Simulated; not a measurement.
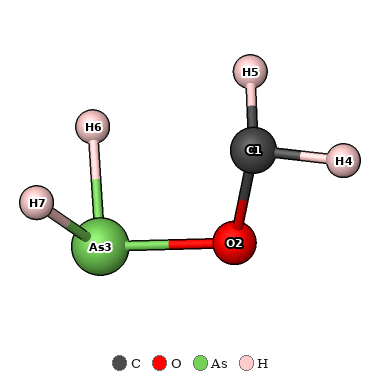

The system is CH4AsO, SMILES [CH2-]O[AsH2], charge −1; the picture shows the reference structure. 
- The first coordinate is: dihedral H4–C1–O2–As3; the second: dihedral C1–O2–As3–H6.
- Nothing is relaxed (all other coordinates rigid).
- The scan uses a 9 × 9 grid.
- Points are written as (first, second).
- Energies are in cm⁻¹, from the relaxed molecule at the same level.
- Energies and slopes of some neighbouring points disagree (a jump in structure or state, or too coarse a mesh).
- Level of theory: RKS PBE0-D4/def2-TZVPD.

Its coordinates:

```xyz
7

C    -0.7794    0.1528   -0.8392
O    -0.7942   -0.3372    0.5672
As    0.7720   -0.7321    1.2074
H    -1.8459    0.3932   -1.0201
H    -0.2714    1.1439   -0.8015
H     1.5142    0.6208    1.0050
H     1.4046   -1.2413   -0.1188
```

Range: dihedral H4–C1–O2–As3 from −180 to 140°; dihedral C1–O2–As3–H6 from −180 to 140°.

### What landscape does the calculation give?

The lowest grid point is at (−180°, 60°), 11 cm⁻¹ from the relaxed molecule at the same level. Some other grid points that lie below all their computed neighbours, which need not make them true minima: (140°, −100°) (303 cm⁻¹ higher); (−60°, −180°) (305 cm⁻¹ higher); (−60°, −60°) (445 cm⁻¹ higher). The highest grid point, (20°, −20°), lies 3155 cm⁻¹ above the lowest.

| dihedral C1–O2–As3–H6 ↓, dihedral H4–C1–O2–As3 → | −180 | −140 | −100 | −60 | −20 | 20 | 60 | 100 | 140 |
| --- | --- | --- | --- | --- | --- | --- | --- | --- | --- |
| 140 | 1545 | 2434 | 1799 | 672 | 1260 | 1842 | 1723 | 998 | 871 |
| 100 | 1556 | 2701 | 2684 | 1717 | 2685 | 2956 | 1892 | 1113 | 928 |
| 60 | 11 | 577 | 1255 | 732 | 1258 | 1411 | 914 | 681 | 295 |
| 20 | 1096 | 1596 | 1706 | 1041 | 1684 | 1578 | 564 | 483 | 736 |
| −20 | 1546 | 2340 | 2621 | 1762 | 2471 | 3166 | 2219 | 1322 | 1063 |
| −60 | 1174 | 1616 | 1127 | 456 | 1215 | 2421 | 1595 | 608 | 444 |
| −100 | 1249 | 2101 | 1441 | 485 | 972 | 2264 | 1887 | 571 | 314 |
| −140 | 1747 | 2484 | 1735 | 942 | 1541 | 2583 | 2245 | 1043 | 748 |
| −180 | 1435 | 2311 | 1246 | 316 | 1069 | 2210 | 1905 | 761 | 469 |

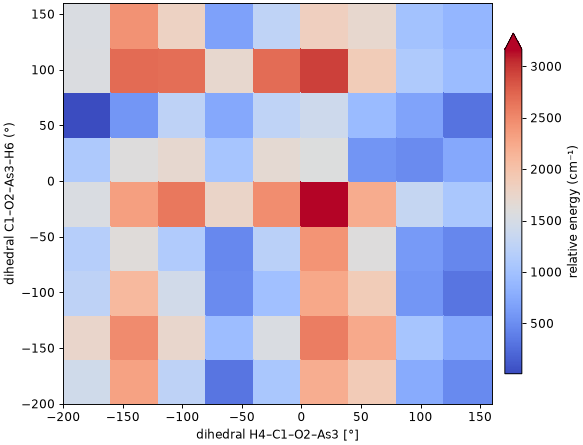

In the figure: one coloured cell a grid point, one colour for all values above the top of the scale.

Each point was launched as `dft run input.yaml --threads 1 --pin off --max-ram 2560MiB --backend cpu --events-out ev --progress --plain --runs-dir out`. Time for the 81 points that were run: 8.7 min on 1 thread of Arm Neoverse V2, with other jobs on the host.
